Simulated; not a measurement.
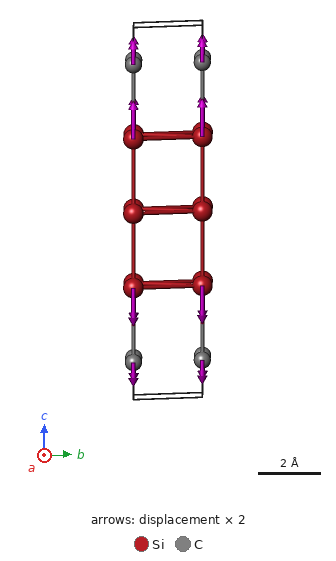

A relaxation of a crystal of Si$_{3}$C$_{2}$ (a generated structure, set up in P6/mmm) (coarse preliminary run). The starting structure is drawn; purple arrows show the displacements (the part carried along by the change of the cell is left out), 2 times their true length.

Style: ball-and-stick. Shown: the cell of the calculation, from a free direction.

Method: DFT PBE, scalar-relativistic, plane waves, PAW. Set-up: plane-wave cutoff 420 eV; k-point mesh 6 × 6 × 2; occupations gaussian; smearing width 0.1 eV; no spin polarisation; cell and atoms relaxed; force threshold 0.04 eV/Å; at most 70 steps.

What happened in the run?

Answer. The largest moves relative to the cell, 0.64 Å, are those of Si atoms. By element the largest moves are Si 0.64 Å, C 0.40 Å. The volume changes by −5.4 %, with a = b 2.597 → 2.758 Å (+6.2 %), c 12.193 → 10.227 Å (−16.1 %). Among the contacts that change: C–C 2.439 → 1.236 Å, C–Si 2.439 → 1.815 Å, Si–Si 2.439 → 2.680 Å, Si–Si 2.597 → 2.758 Å. New near contacts form: C–C (2.44 → 1.24 Å). The space group stays P6/mmm (No. 191). Over 9 accepted moves (11 points after the start) the energy falls by 1218 meV per atom. The largest force component goes from 2 to 0.006 eV/Å. Pressure: −11.81 GPa at the start and 0.15 GPa at the end. The line search rejected the trial step at point 4 of the run, counted from 0. The SCF was repeated once at an unchanged geometry on a basis and grid sized afresh for the cell, which shifted the energy by 2.0 meV per atom at most. Cost: 19 s on 1 thread of Intel(R) Xeon(R) Processor @ 2.70GHz (shared host), peak memory 0.35 GiB.

Limits of the set-up: the k-point mesh may be coarse for a cell with partly filled bands.
